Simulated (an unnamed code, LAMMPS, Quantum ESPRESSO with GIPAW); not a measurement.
# 29Si and 17O NMR of a model of amorphous hafnium silicate, part 2 of 3

LAMMPS, the unnamed code and Quantum ESPRESSO with GIPAW; PBE.

So far: Making the glass; DFT relaxation.

## Step 2: DFT relaxation (continued)

Level of this step: DFT, PBE, plane waves, PAW, scalar-relativistic, relaxation; PAW set soft_1 (unnamed code).

Step by step:

| step | energy less that of the first step (eV) | largest force component (eV/Å) | pressure (GPa) | volume (Å³) |
| --- | --- | --- | --- | --- |
| 1 | 0.0000 | 3.3147 | 3.64 | 436.40 |
| 2 | -1.5694 | 1.8813 | 3.69 | 431.60 |
| 3 | -2.2116 | 0.9907 | -0.16 | 444.08 |
| 4 | -2.5383 | 0.4839 | 0.02 | 448.69 |
| 5 | -2.6549 | 0.2610 | -0.10 | 453.77 |
| 6 | -2.6564 | 0.3965 | -0.71 | 458.85 |
| 7 | -2.7142 | 0.3513 | 0.14 | 457.07 |
| 8 | -2.7256 | 0.0563 | -0.01 | 457.25 |
| 9 | -2.7265 | 0.0201 | 0.01 | 457.22 |
| 10* | -2.8603 | 0.0231 | 0.46 | 457.22 |
| 11 | -2.8719 | 0.0531 | 0.01 | 459.76 |
| 12 | -2.8722 | 0.1399 | 0.07 | 460.61 |
| 13 | -2.8727 | 0.0187 | -0.01 | 460.83 |
| 14* | -2.8822 | 0.0191 | 0.00 | 460.83 |

Relaxation steps marked * repeat the geometry before them on a plane-wave basis chosen anew for their cell, so energy and pressure can jump there.

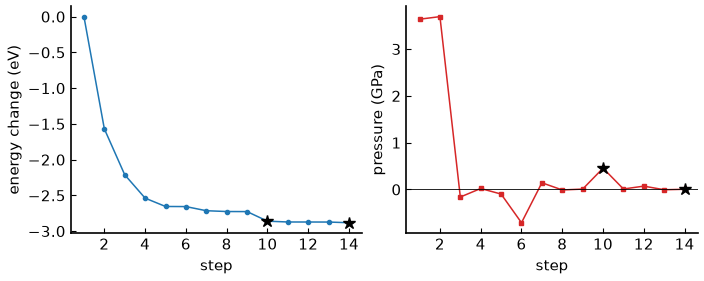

Energy and pressure along the relaxation. Stars mark steps on a basis chosen anew.

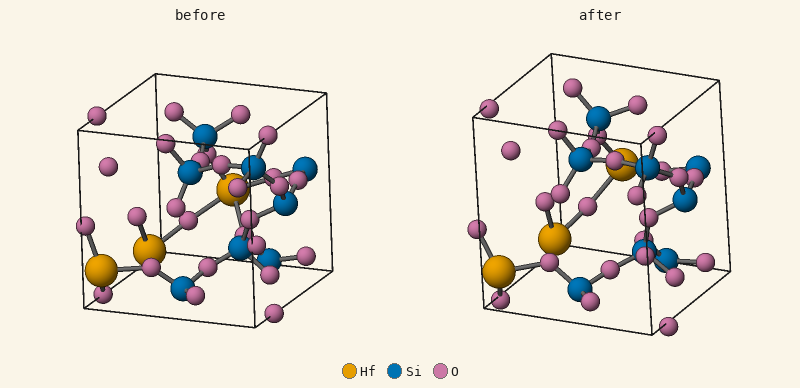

The structure before and after the relaxation, drawn at the same scale. Bonds to atoms that aren't drawn are left out.

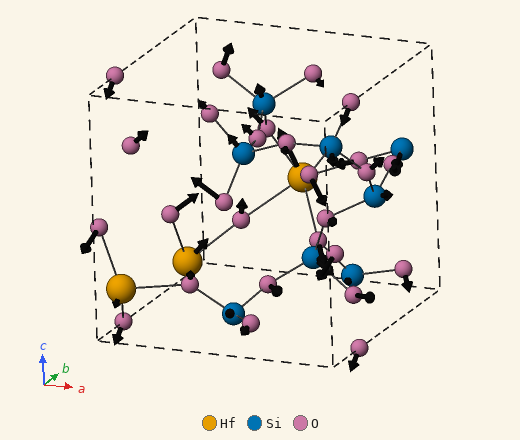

Displacements in the relaxation, exaggerated, measured against the changing cell; the longest in the cell stands for 0.75 Å. Bonds to atoms that aren't drawn are left out. Some periodic images of atoms are drawn too.

| cell as run | before | after | change |
| --- | --- | --- | --- |
| a (Å) | 7.585 | 7.457 | -1.7 % |
| b (Å) | 7.585 | 7.738 | +2.0 % |
| c (Å) | 7.585 | 8.032 | +5.9 % |
| α (°) | 90.00 | 86.30 | -4.1 % |
| β (°) | 90.00 | 94.81 | +5.3 % |
| γ (°) | 90.00 | 90.36 | +0.4 % |
| volume (Å³/atom) | 13.22 | 13.96 | +5.6 % |

The atoms that moved most (Å, as changes of fractional coordinates times the final cell):

| atom | dx | dy | dz | length |
| --- | --- | --- | --- | --- |
| Hf2 | -0.430 | 0.205 | 0.585 | 0.755 |
| O25 | -0.365 | 0.168 | -0.494 | 0.637 |
| O12 | 0.126 | 0.244 | -0.541 | 0.606 |
| O29 | -0.519 | 0.024 | 0.312 | 0.606 |
| O17 | 0.485 | -0.324 | 0.100 | 0.592 |
| O13 | 0.320 | 0.253 | 0.255 | 0.481 |
| O26 | 0.235 | -0.345 | -0.235 | 0.479 |
| O32 | 0.188 | -0.054 | 0.426 | 0.469 |

The relaxed structure:

```cif
data_structure
_symmetry_space_group_name_H-M 'P 1'
_symmetry_Int_Tables_number 1
_cell_length_a 7.4568
_cell_length_b 7.7380
_cell_length_c 8.0315
_cell_angle_alpha 86.303
_cell_angle_beta 94.811
_cell_angle_gamma 90.361
_cell_volume 460.83
loop_
_atom_site_label
_atom_site_type_symbol
_atom_site_fract_x
_atom_site_fract_y
_atom_site_fract_z
_atom_site_occupancy
Hf1 Hf 0.06685 0.07367 0.17648 1
Hf2 Hf 0.39337 0.98941 0.47793 1
Hf3 Hf 0.12442 0.65824 0.16121 1
Si4 Si 0.40967 0.70053 0.81692 1
Si5 Si 0.90960 0.24813 0.78049 1
Si6 Si 0.73202 0.50902 0.23000 1
Si7 Si 0.97617 0.54702 0.52309 1
Si8 Si 0.47984 0.31435 0.74216 1
Si9 Si 0.86625 0.95105 0.53817 1
Si10 Si 0.69507 0.84499 0.06633 1
Si11 Si 0.48488 0.19908 0.10090 1
O12 O 0.92917 0.05908 0.70058 1
O13 O 0.13500 0.54470 0.39563 1
O14 O 0.44268 0.52166 0.72726 1
O15 O 0.39265 0.22861 0.91155 1
O16 O 0.69614 0.28895 0.77413 1
O17 O 0.90292 0.51597 0.11793 1
O18 O 0.99526 0.21660 0.97198 1
O19 O 0.32761 0.83896 0.66859 1
O20 O 0.78942 0.46976 0.42849 1
O21 O 0.92213 0.85918 0.08291 1
O22 O 0.62411 0.03444 0.11160 1
O23 O 0.32603 0.16959 0.22994 1
O24 O 0.64849 0.94867 0.49312 1
O25 O 0.95309 0.06740 0.38500 1
O26 O 0.63755 0.70245 0.21123 1
O27 O 0.22960 0.86807 0.27589 1
O28 O 0.93869 0.75037 0.56535 1
O29 O 0.39429 0.21203 0.58444 1
O30 O 0.01254 0.41379 0.68981 1
O31 O 0.58968 0.36806 0.16277 1
O32 O 0.28205 0.66444 0.97188 1
O33 O 0.60667 0.78546 0.88715 1
```

## Step 3: Field gradients

Nuclei with spin above ½ feel the field gradient, which sets the width and offset of their lines. It is a ground-state property, so one SCF run gives it.

This step: DFT, PBE, plane waves, PAW, scalar-relativistic, field gradients; PAW set soft_1, on the relaxed atoms.

The input, input.yaml:

```yaml
crystal:
  lattice:
    - [7.44967903, -0.01853496, -0.32437364]
    - [-0.01853496, 7.73381964, 0.25397082]
    - [-0.32437364, 0.25397082, 8.02097285]
  atoms:
    - { symbol: Hf, position: [0.06684967, 0.07366884, 0.17647584] }
    - { symbol: Hf, position: [0.39336704, 0.98940762, 0.47793496] }
[... 25 atom lines left out ...]
    - { symbol: O, position: [0.93869099, 0.7503694, 0.56534776] }
    - { symbol: O, position: [0.3942892, 0.21203031, 0.58443696] }
    - { symbol: O, position: [1.01253565, 0.41378515, 0.68980912] }
    - { symbol: O, position: [0.58968135, 0.36806351, 0.16276619] }
    - { symbol: O, position: [0.28204581, 0.66444103, 0.97188293] }
    - { symbol: O, position: [0.60667294, 0.78545529, 0.88714672] }
  symmetry: { detect: false }
kpoints:
  mp_grid: { grid: [2, 2, 2] }
scf:
  occupations: { method: fixed }
hamiltonian:
  xc: pbe
  pseudopotentials: { kind: paw, frozen_core: stored, paw: { folder: soft_1 } }
output:
  forces: true
  stress: true
  efg: { quadrupole_moments_barn: { Hf: 3.365, O: -0.02558 } }
  write_density: true
  write_potential: true
  elf: true
  volumetric_format: npy
```

Started as:

```bash
dft run input.yaml --threads 4 --pin off --max-ram 16384MiB --backend cpu --events-out ev --progress --plain --runs-dir out
```

Numbers of over 12 decimals in the logs are rounded to 6 here.

What it wrote:

```text
[... set-up, SCF cycles and energies left out ...]
--- PAW observables at the nuclei: V_zz in 10²¹ V/m², potentials from the cell's mean, atoms counted from 1 ---
  atom   1  Hf V_zz =   -45.902040   η = 0.8888   by run symmetry: not_imposed   C_q = -3734.8350 MHz
            electrostatic potential = -14174.505094 V   contact ρ = none
  atom   2  Hf V_zz =   +18.927740   η = 0.4733   by run symmetry: not_imposed   C_q = +1540.0620 MHz
            electrostatic potential = -14174.492539 V   contact ρ = none
  atom   3  Hf V_zz =   +49.716443   η = 0.5014   by run symmetry: not_imposed   C_q = +4045.1952 MHz
            electrostatic potential = -14174.589213 V   contact ρ = none
  atom   4  Si V_zz =    -1.605069   η = 0.9491   by run symmetry: not_imposed
            electrostatic potential = -1355.984329 V   contact ρ = none
  atom   5  Si V_zz =    -1.378808   η = 0.8858   by run symmetry: not_imposed
            electrostatic potential = -1356.014530 V   contact ρ = none
  atom   6  Si V_zz =    +0.911060   η = 0.8121   by run symmetry: not_imposed
            electrostatic potential = -1356.365512 V   contact ρ = none
  atom   7  Si V_zz =    -1.907401   η = 0.5267   by run symmetry: not_imposed
            electrostatic potential = -1355.971575 V   contact ρ = none
  atom   8  Si V_zz =    -2.080762   η = 0.2963   by run symmetry: not_imposed
            electrostatic potential = -1356.069832 V   contact ρ = none
  atom   9  Si V_zz =    -1.179380   η = 0.4606   by run symmetry: not_imposed
            electrostatic potential = -1355.817637 V   contact ρ = none
  atom  10  Si V_zz =    +1.825930   η = 0.4030   by run symmetry: not_imposed
            electrostatic potential = -1355.422101 V   contact ρ = none
  atom  11  Si V_zz =    -1.307931   η = 0.4222   by run symmetry: not_imposed
            electrostatic potential = -1355.699818 V   contact ρ = none
  atom  12  O  V_zz =   +10.145027   η = 0.1724   by run symmetry: not_imposed   C_q = -6.2749 MHz
            electrostatic potential = -620.645122 V   contact ρ = none
  atom  13  O  V_zz =    +7.227558   η = 0.4753   by run symmetry: not_imposed   C_q = -4.4704 MHz
            electrostatic potential = -621.273726 V   contact ρ = none
  atom  14  O  V_zz =   +10.533282   η = 0.1405   by run symmetry: not_imposed   C_q = -6.5151 MHz
            electrostatic potential = -620.687427 V   contact ρ = none
  atom  15  O  V_zz =    +8.863368   η = 0.4310   by run symmetry: not_imposed   C_q = -5.4822 MHz
            electrostatic potential = -620.505595 V   contact ρ = none
  atom  16  O  V_zz =   +10.774876   η = 0.1057   by run symmetry: not_imposed   C_q = -6.6645 MHz
            electrostatic potential = -620.721823 V   contact ρ = none
  atom  17  O  V_zz =    +4.998103   η = 0.3944   by run symmetry: not_imposed   C_q = -3.0914 MHz
            electrostatic potential = -621.170782 V   contact ρ = none
  atom  18  O  V_zz =    +6.194040   η = 0.2353   by run symmetry: not_imposed   C_q = -3.8311 MHz
            electrostatic potential = -621.135178 V   contact ρ = none
  atom  19  O  V_zz =    +6.667039   η = 0.1122   by run symmetry: not_imposed   C_q = -4.1237 MHz
            electrostatic potential = -620.984308 V   contact ρ = none
  atom  20  O  V_zz =    +7.868767   η = 0.6098   by run symmetry: not_imposed   C_q = -4.8670 MHz
            electrostatic potential = -620.726647 V   contact ρ = none
  atom  21  O  V_zz =    +7.513852   η = 0.4251   by run symmetry: not_imposed   C_q = -4.6475 MHz
            electrostatic potential = -619.708742 V   contact ρ = none
  atom  22  O  V_zz =   +10.623659   η = 0.1354   by run symmetry: not_imposed   C_q = -6.5710 MHz
            electrostatic potential = -619.932060 V   contact ρ = none
  atom  23  O  V_zz =    +6.237813   η = 0.9049   by run symmetry: not_imposed   C_q = -3.8582 MHz
            electrostatic potential = -620.218556 V   contact ρ = none
  atom  24  O  V_zz =    +6.986035   η = 0.0922   by run symmetry: not_imposed   C_q = -4.3210 MHz
            electrostatic potential = -620.661249 V   contact ρ = none
  atom  25  O  V_zz =    +6.462272   η = 0.2884   by run symmetry: not_imposed   C_q = -3.9971 MHz
            electrostatic potential = -620.562230 V   contact ρ = none
  atom  26  O  V_zz =    +7.665214   η = 0.6710   by run symmetry: not_imposed   C_q = -4.7411 MHz
            electrostatic potential = -620.458348 V   contact ρ = none
  atom  27  O  V_zz =    +4.057344   η = 0.6883   by run symmetry: not_imposed   C_q = -2.5096 MHz
            electrostatic potential = -620.748414 V   contact ρ = none
  atom  28  O  V_zz =   +11.636600   η = 0.1886   by run symmetry: not_imposed   C_q = -7.1975 MHz
            electrostatic potential = -620.405878 V   contact ρ = none
  atom  29  O  V_zz =    +7.079938   η = 0.0947   by run symmetry: not_imposed   C_q = -4.3791 MHz
            electrostatic potential = -621.002207 V   contact ρ = none
  atom  30  O  V_zz =   +10.526604   η = 0.1227   by run symmetry: not_imposed   C_q = -6.5109 MHz
            electrostatic potential = -620.537901 V   contact ρ = none
  atom  31  O  V_zz =   +10.308700   η = 0.1119   by run symmetry: not_imposed   C_q = -6.3762 MHz
            electrostatic potential = -620.264673 V   contact ρ = none
  atom  32  O  V_zz =    +7.146973   η = 0.1925   by run symmetry: not_imposed   C_q = -4.4206 MHz
            electrostatic potential = -620.822152 V   contact ρ = none
  atom  33  O  V_zz =   +10.041211   η = 0.2480   by run symmetry: not_imposed   C_q = -6.2107 MHz
            electrostatic potential = -620.344235 V   contact ρ = none
--- Band table (eV; the first three rows and the last of 8) ---
[...]
```

Run time: 22 s. Hardware: 4 threads of Arm Neoverse V1, shared host; peak memory 1.7 GiB; 86 s of CPU time.

The largest coupling is 4045.2 MHz, on Hf3 (Hf[5]).

## Step 4: Ground state in pw.x

gipaw.x reads the ground state of pw.x, so the SCF is repeated there with files that carry the core reconstruction and a tight threshold.

A patched development version of Quantum ESPRESSO. The PAW files were made with ld1.x from the pslibrary 1.0.0 recipes, with GIPAW reconstruction switched on.

The input, scf.in:

```
&control
  calculation = 'scf'
  prefix = 'x'
  outdir = './tmp/'
  pseudo_dir = './'
/
&system
  ibrav = 0
  nat = 33
  ntyp = 3
  ecutwfc = 50
  ecutrho = 330
  nbnd = 100
  nosym = .true.
/
&electrons
  conv_thr = 1.0d-09
  mixing_beta = 0.7
  electron_maxstep = 100
/
ATOMIC_SPECIES
  Hf 178.490 Hf.pbe-spn-kjpaw_psl.1.0.0-gipaw.UPF
  Si 28.085 Si.pbe-n-kjpaw_psl.1.0.0-gipaw.UPF
  O 15.999 O.pbe-n-kjpaw_psl.1.0.0-gipaw.UPF
CELL_PARAMETERS angstrom
  7.44967903 -0.01853496 -0.32437364
  -0.01853496 7.73381964 0.25397082
  -0.32437364 0.25397082 8.02097285
ATOMIC_POSITIONS crystal
  Hf 0.06684967 0.07366884 0.17647584
  Hf 0.39336704 0.98940762 0.47793496
  Hf 0.12442355 0.65823675 0.16120620
  Si 0.40967356 0.70052651 0.81691633
  Si 0.90960218 0.24813116 0.78048700
  Si 0.73201843 0.50902337 0.23000147
  Si 0.97616585 0.54701522 0.52308537
  Si 0.47984191 0.31434747 0.74215641
  Si 0.86625142 0.95105444 0.53816974
  Si 0.69507240 0.84498931 0.06632806
  Si 0.48487835 0.19908189 0.10089648
  O 0.92916894 0.05908367 0.70057886
  O 0.13500109 0.54469980 0.39563078
  O 0.44268094 0.52165947 0.72726402
  O 0.39264820 0.22860638 0.91155217
  O 0.69613883 0.28895094 0.77412700
  O 0.90291975 0.51596611 0.11792959
  O -0.00473940 0.21659658 -0.02801580
  O 0.32760682 0.83896429 0.66858661
  O 0.78941946 0.46975860 0.42848896
  O 0.92212761 0.85918036 0.08290926
  O 0.62411282 0.03444004 0.11159753
  O 0.32602745 0.16959114 0.22994158
  O 0.64848606 0.94867467 0.49311570
  O -0.04691011 0.06740133 0.38500234
  O 0.63755220 0.70245261 0.21122960
  O 0.22960107 0.86806873 0.27588930
  O 0.93869099 0.75036940 0.56534776
  O 0.39428920 0.21203031 0.58443696
  O 1.01253565 0.41378515 0.68980912
  O 0.58968135 0.36806351 0.16276619
  O 0.28204581 0.66444103 0.97188293
  O 0.60667294 0.78545529 0.88714672
K_POINTS automatic
  2 2 2 1 1 1
```

Started as:

```bash
mpirun -np 4 pw.x -nk 2 -in scf.in > scf.out
```

What it wrote:

```text
bravais-lattice index     =            0
     lattice parameter (alat)  =      14.0912  a.u.
     unit-cell volume          =    3109.8362 (a.u.)^3
     number of atoms/cell      =           33
     number of atomic types    =            3
     number of electrons       =       200.00
     number of Kohn-Sham states=          100
     kinetic-energy cutoff     =      50.0000  Ry
     charge density cutoff     =     330.0000  Ry
     scf convergence threshold =      1.0E-09
     mixing beta               =       0.7000
     number of iterations used =            8  plain     mixing
     Exchange-correlation= SLA-PW-PBX-PBC
                           (   1   4   3   4   0   0   0)
[...]
Hf               12.00   178.49000     Hf( 1.00)
     Si                4.00    28.08500     Si( 1.00)
     O                 6.00    15.99900     O ( 1.00)

     No symmetry found
[...]
number of k points=     4
[...]
Dense  grid:   314799 G-vectors     FFT dimensions: (  81,  90,  90)

     Smooth grid:   148497 G-vectors     FFT dimensions: (  64,  72,  72)

     Check: negative core charge=   -0.000002

     Initial potential from superposition of free atoms

     starting charge     199.9897, renormalised to     200.0000
     Starting wfcs are  150 randomized atomic wfcs

     Self-consistent Calculation

     iteration #  1     ecut=    50.00 Ry     beta= 0.70
     Davidson diagonalization with overlap
     ethr =  1.00E-02,  avg # of iterations =  2.0

     total energy              =   -3375.16122909 Ry
     estimated scf accuracy    <      11.86154209 Ry

     iteration #  2     ecut=    50.00 Ry     beta= 0.70
     Davidson diagonalization with overlap
     ethr =  5.93E-03,  avg # of iterations =  6.8

     total energy              =   -3381.83700550 Ry
     estimated scf accuracy    <       5.93848818 Ry

     iteration #  3     ecut=    50.00 Ry     beta= 0.70
     Davidson diagonalization with overlap
     ethr =  2.97E-03,  avg # of iterations =  2.0

     total energy              =   -3381.47540989 Ry
     estimated scf accuracy    <       1.58047584 Ry

     iteration #  4     ecut=    50.00 Ry     beta= 0.70
     Davidson diagonalization with overlap
     ethr =  7.90E-04,  avg # of iterations =  7.2

     total energy              =   -3382.66603616 Ry
     estimated scf accuracy    <       0.75961621 Ry

     iteration #  5     ecut=    50.00 Ry     beta= 0.70
     Davidson diagonalization with overlap
     ethr =  3.80E-04,  avg # of iterations =  3.5

     total energy              =   -3382.77149862 Ry
     estimated scf accuracy    <       0.03773160 Ry

     iteration #  6     ecut=    50.00 Ry     beta= 0.70
     Davidson diagonalization with overlap
     ethr =  1.89E-05,  avg # of iterations = 17.0

     total energy              =   -3383.01781263 Ry
     estimated scf accuracy    <       0.46734373 Ry

[...]
total energy              =   -3382.90840866 Ry
[...]
iteration # 33     ecut=    50.00 Ry     beta= 0.70
     Davidson diagonalization with overlap
     ethr =  1.70E-12,  avg # of iterations =  1.2

     total energy              =   -3382.90840866 Ry
     estimated scf accuracy    <          7.4E-09 Ry

     iteration # 34     ecut=    50.00 Ry     beta= 0.70
     Davidson diagonalization with overlap
     ethr =  1.70E-12,  avg # of iterations =  3.8

     total energy              =   -3382.90840866 Ry
     estimated scf accuracy    <          2.1E-09 Ry

     iteration # 35     ecut=    50.00 Ry     beta= 0.70
     Davidson diagonalization with overlap
     ethr =  1.03E-12,  avg # of iterations =  6.5

     End of self-consistent calculation
     [one-electron energies left out]

!    total energy              =   -3382.90840866 Ry
     total all-electron energy =    -98426.592596 Ry
     estimated scf accuracy    <          2.3E-10 Ry

     The total energy is the sum of the following terms:
     one-electron contribution =    -556.00004965 Ry
     hartree contribution      =     382.56151299 Ry
     xc contribution           =    -340.99299233 Ry
     ewald contribution        =    -650.65035912 Ry
     one-center paw contrib.   =   -2217.82652055 Ry

     convergence has been achieved in  35 iterations
[...]
JOB DONE.
```

[end of part 2 of 3]

[Banner, clock, file and message-heading lines were taken out of the pw.x and gipaw.x logs.]

[Logs are printed without paths, hosts, clocks, repeated set-up lines and the standing remarks that a program may print on its own settings, such as how far it seeks lower states.]

[Hosts, paths, dates, database ids (printed as entryN), source tags and the programs' standing remarks are cut or masked in the printed files.]

[Where a shifted k mesh is named, it is that of the shielding runs; field gradients and relaxations by the unnamed code can have run on the unshifted mesh.]

[This study's Quantum ESPRESSO runs used a patched development version (8.0dev).]
